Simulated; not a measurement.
# Electron bands of MoCl₂, by shell

A single layer of MoCl₂ with a hexagonal cell, 3.4 Å from its lowest to its highest nuclei, a = 3.178 Å in the plane. Calculated with the PBE functional (a plane-wave cutoff of 420 eV and 12 × 12 × 1 k-points). The size of the dots shows how much of each state lies on each shell, as shares of the weight projected on atoms.

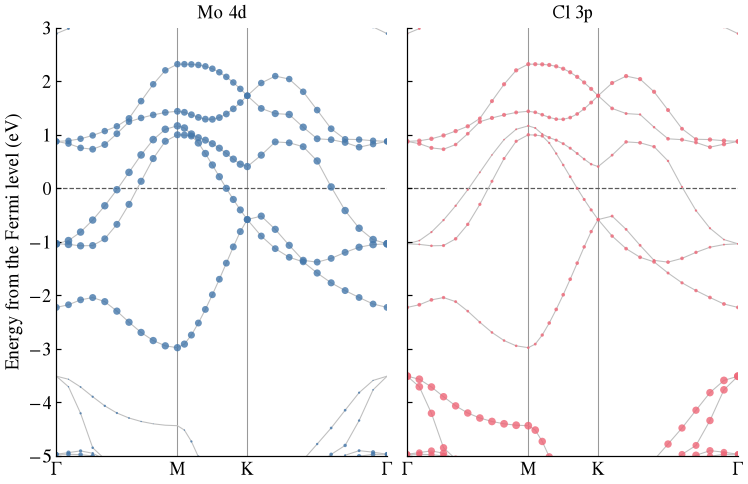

Within 0.3 eV of the Fermi level the states on these lines have 89 % of their weight on Mo 4d and 11 % on Cl 3p. The run leaves out spin–orbit coupling, which splits some of these bands by up to a few tenths of an eV.

Measured cost: 3.6 s on 8 threads of Arm Neoverse V2, shared host (SCF and bands, PBE, MoCl2, 3 atoms, k-mesh 12×12×1, cutoff 420 eV).
